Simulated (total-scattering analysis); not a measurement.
# Partial pair functions of liquid CaP₂O₆

72 atoms of liquid CaP₂O₆ at 1500 K were simulated by ab initio molecular dynamics, DFT, PBE, plane waves, PAW, Langevin thermostat, no spin, fixed volume, run in the unnamed code. The density is 2.30 g/cm³, the mean pressure 0.7 GPa. All curves are averages over 0.6 ps. Such a short run of a small cell gives bond lengths well, but not slow rearrangements or the number of rare bonds. It starts from the last frame of a classical run.

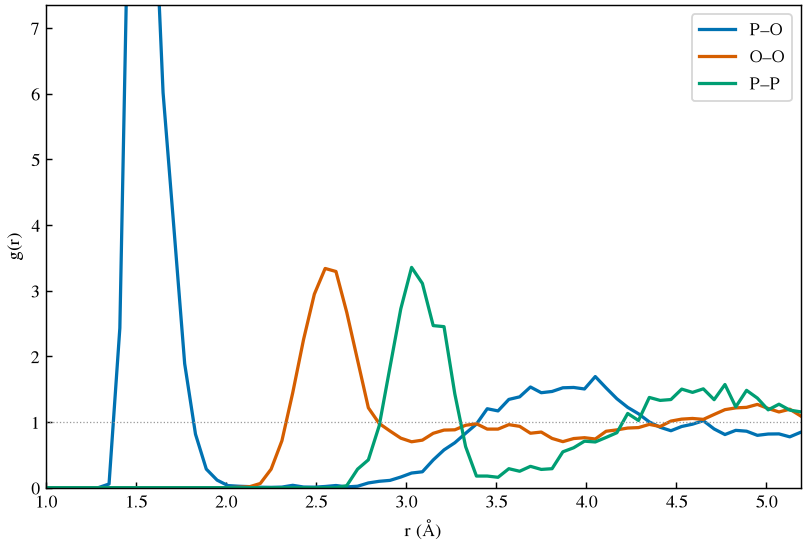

The first peak of P–O runs out of the frame, up to g = 14. Pairs with Ca aren't drawn.

**How far apart are the nearest P–O neighbours?** 1.51 Å, where the P–O curve has its first maximum (its top lies above the frame).

**Up to what distance does the first shell of O around P reach?** To the first minimum, 2.16 Å.

**Each P has 3.93 O neighbours in that shell. The sample holds 22.2 % P and 66.7 % O atoms. How many P surround each O?** 3.93 × 22.2/66.7 = 1.31, since both counts are of the same pairs.

The run (unnamed code, dynamics of 503 steps, PBE, CaP2O6, 72 atoms, k-mesh 1×1×1, cutoff 420 eV) took 54 min on 4 threads of Arm Neoverse V2, shared host.
